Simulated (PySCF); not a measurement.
Atomic calculation for Ir

Ir, configuration 1s2 2s2 2p6 3s2 3p6 3d10 4s2 4p6 4d10 4f14 5s2 5p6 5d7 6s2, multiplicity 4. Computed at this level: unrestricted HF, aug-cc-pwCVQZ-PP with ECP60, scalar-relativistic core potential (PySCF).

**Input**
```python
from pyscf import gto, scf, dft, mp, cc
import basis_set_exchange as bse
txt = bse.get_basis("aug-cc-pwCVQZ-PP", elements=["Ir"], fmt="nwchem", header=False)
cut = txt.index("\nECP")
mol = gto.M(atom="Ir 0 0 0", charge=0, spin=3, symmetry="D2h",
            basis=gto.basis.parse(txt[:cut]),
            ecp={"Ir": gto.basis.parse_ecp(txt[cut:])})
mf = scf.UHF(mol)
mf.irrep_nelec = {'Ag': (4, 3), 'B1g': (1, 1), 'B2g': (1, 0), 'B3g': (1, 0), 'B1u': (1, 1), 'B2u': (1, 1), 'B3u': (1, 1)}
mf.kernel()
```

The script is an equivalent of what the driver set up; the driver started from orbitals of its own, so the log can be shorter than this script's would be, and it computed the properties (radii, ⟨L²⟩, response) afterwards. It held the occupations shell by shell, which the script's counts by irreducible representation don't always enforce.

Launched within a batch (the task file carries these settings):
```bash
OMP_NUM_THREADS=2 python <driver script> TASK.json OUT
```

**The program's output (extracts)**
```
damping factor = 0
level_shift factor = 0
DIIS = <class 'pyscf.scf.diis.CDIIS'>
diis_start_cycle = 1
diis_space = 10
diis_damp = 0
SCF conv_tol = 1e-09
SCF conv_tol_grad = None
number electrons alpha = 10  beta = 7
cycle= 1 E= -103.626810258161  delta_E= -0.00747  |g|= 0.0361  |ddm|= 0.0357
cycle= 2 E= -103.627151364433  delta_E= -0.000341  |g|= 0.00875  |ddm|= 0.00914
cycle= 3 E= -103.627178750275  delta_E= -2.74e-05  |g|= 0.00129  |ddm|= 0.00467
cycle= 4 E= -103.627180075185  delta_E= -1.32e-06  |g|= 0.000587  |ddm|= 0.00139
cycle= 5 E= -103.627180438769  delta_E= -3.64e-07  |g|= 7.79e-05  |ddm|= 0.00106
cycle= 6 E= -103.627180446728  delta_E= -7.96e-09  |g|= 1.06e-05  |ddm|= 0.000216
cycle= 7 E= -103.627180446934  delta_E= -2.06e-10  |g|= 1.9e-06  |ddm|= 4.75e-05
converged SCF energy = -103.627180446934  <S^2> = 3.7701825  2S+1 = 4.0100785
```

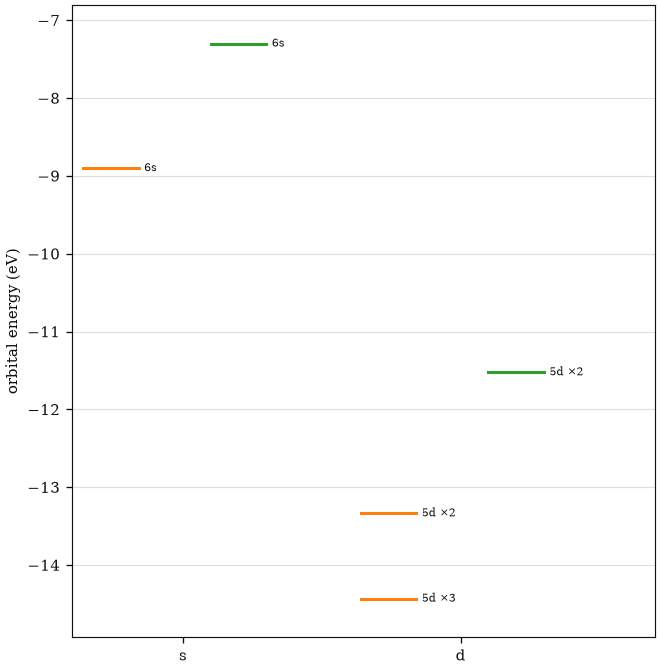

*Orbital energies of the mean field, from the top down to −14.4 eV, by angular momentum, α spin at the left of each column and β at the right; ×n counts the orbitals under one label.*

The highest filled orbital is 6s β at −7.30 eV, the lowest empty one p α at 0.500 eV.

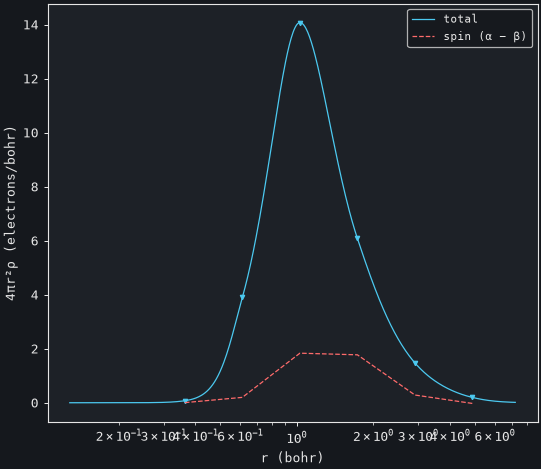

*Spherically averaged radial density 4πr²ρ of the mean field (valence electrons alone, under a core potential) and its spin part; markers are the stored points, which are sparse, and the line is a monotone interpolation between them.*

The largest stored value is 14.1 electrons/bohr at r = 1.0 bohr. Root-mean-square radii of the shells: 5s 1.06, 5p 1.23, 5d 1.83, 6s 3.34 bohr.

**Key numbers**

- outcome: converged
- total energy (valence electrons, under a core potential): −103.627180 hartree
- ⟨S²⟩: 3.770
- ⟨L²⟩: 12.05
- SCF iterations: 7
- hardware: 2 threads of Arm Neoverse V2, 23 GiB of memory available, shared host
- wall time: 9 s (CPU time 18 s)
